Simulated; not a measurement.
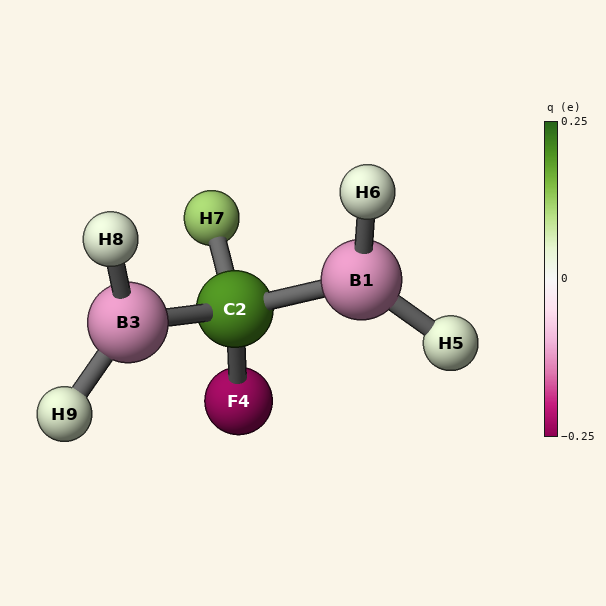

Atoms are coloured by their Mulliken charges. The computed structure is the end point of a PBE0-D4/def2-TZVP optimisation. No frequency run is at hand to confirm it as a minimum. Method: RKS PBE0-D4/def2-TZVP.

Give the Mulliken charges atom by atom.

```json
{"atom": "B1", "value (e)": "−0.12"}
{"atom": "C2", "value (e)": "0.19"}
{"atom": "B3", "value (e)": "−0.12"}
{"atom": "F4", "value (e)": "−0.23"}
{"atom": "H5", "value (e)": "0.04"}
{"atom": "H6", "value (e)": "0.04"}
{"atom": "H7", "value (e)": "0.11"}
{"atom": "H8", "value (e)": "0.04"}
{"atom": "H9", "value (e)": "0.04"}
```

Mulliken values depend strongly on the basis set and can even reverse the polarity of a bond.

Cost: the PBE0-D4/def2-TZVP relaxation behind this (9 atoms in its input) took 32 s of wall time on 2 threads of Arm Neoverse V1. The host was shared with other jobs. The program was a development build.
